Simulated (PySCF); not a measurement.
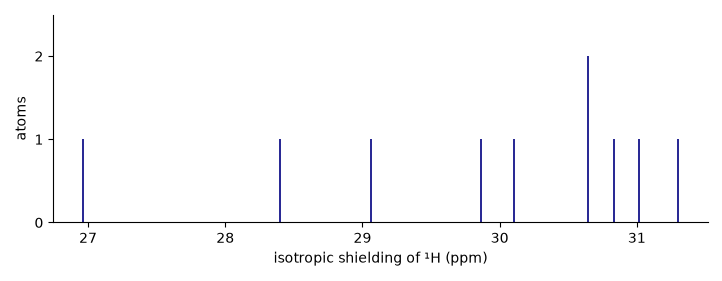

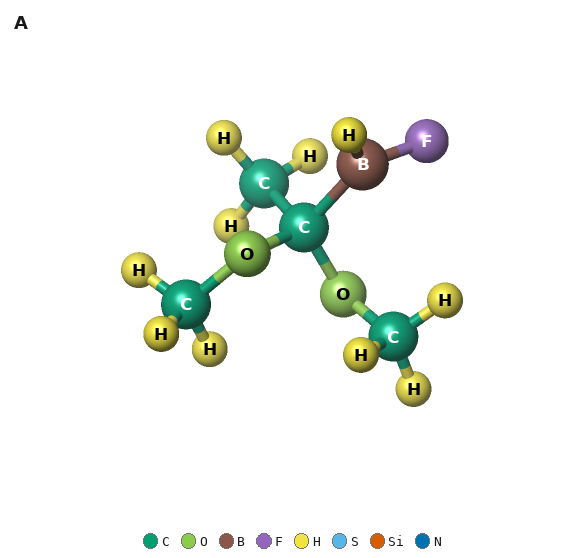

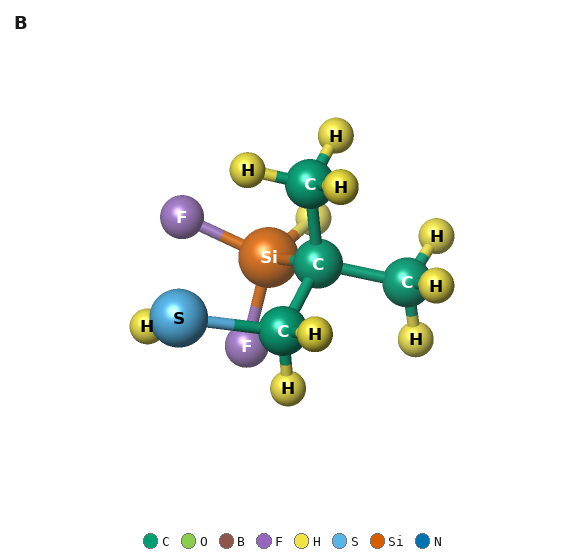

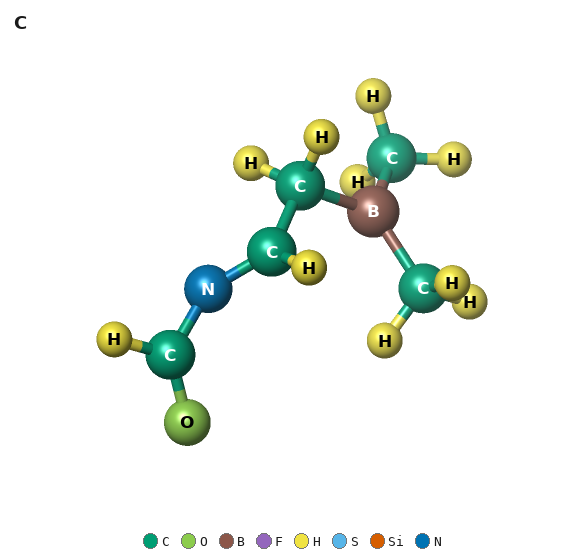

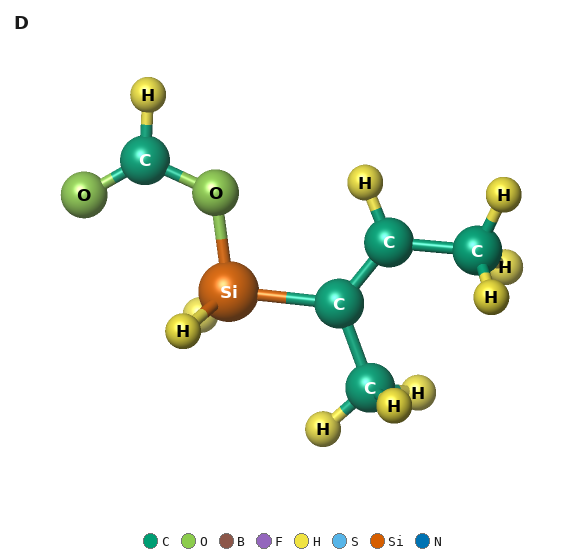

The sticks are computed shieldings of one of the molecules, for one fixed geometry (GFN2-xTB) with near-equal lines merged to their mean. Low shielding means a high chemical shift. Method: GIAO PBE0/pcSseg-1 NMR shielding, non-relativistic, gas phase (PySCF 2.14.0).

Which molecule gives this pattern?

B, `CC(C)(CS)[SiH](F)F`. Its 10 H atoms give lines at 26.96, 28.40, 29.06, 29.86, 30.10, 30.64 (2 atoms), 30.84, 31.02, 31.30 ppm.

The geometry is semi-empirical. Around B, Si such bond lengths and angles can be off by a tenth of an ångström or more and by several degrees, and values that hang on the shape move with them.

Time and hardware: 4 timed runs behind this (PBE0/pcSseg-1 NMR shielding; inputs of 18 atoms) needed 29 to 55 s of wall time each, on one thread of various Arm Neoverse processors. The hosts were shared with other jobs.
